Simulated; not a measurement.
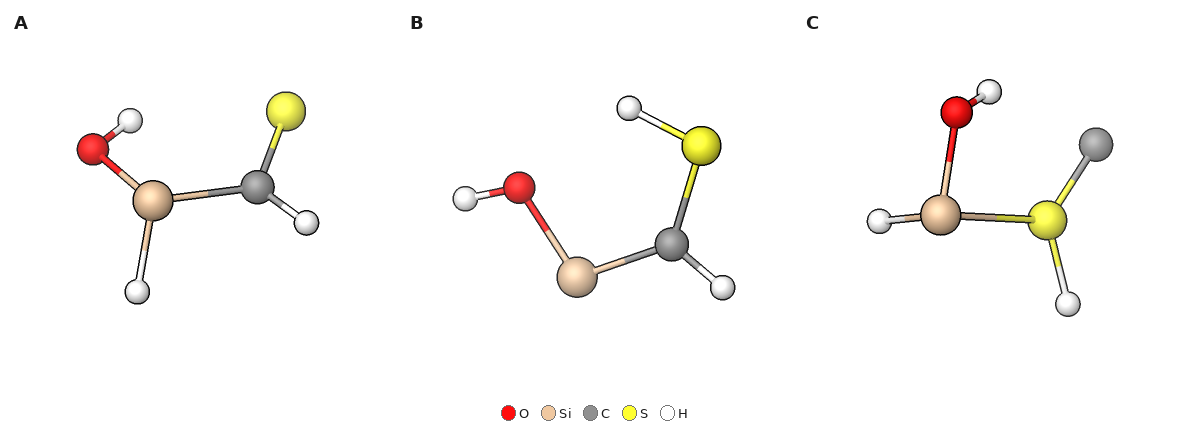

3 stationary structures of one formula. Charge −1, singlet. Geometries: PBE0-D4/def2-TZVPD. Electronic energies: RHF-CCSD(T) (frozen core)/def2-TZVPPD, without zero-point energy. No frequency run is at hand to confirm each as a minimum. Each is one conformer, not always the lowest.

**Which structure is the most stable?**

A is lowest (C1); B lies 8.1 kcal/mol above it (Cs), C lies 93.6 kcal/mol above it (C1).

Timing: 3 timed runs behind this (CCSD(T)/def2-TZVPPD; inputs of 7 atoms) needed 1.7 to 2.6 min of wall time each, on 2 threads of Intel Xeon Platinum 8259CL. The hosts were shared, so the times are rough. The program was a development build.
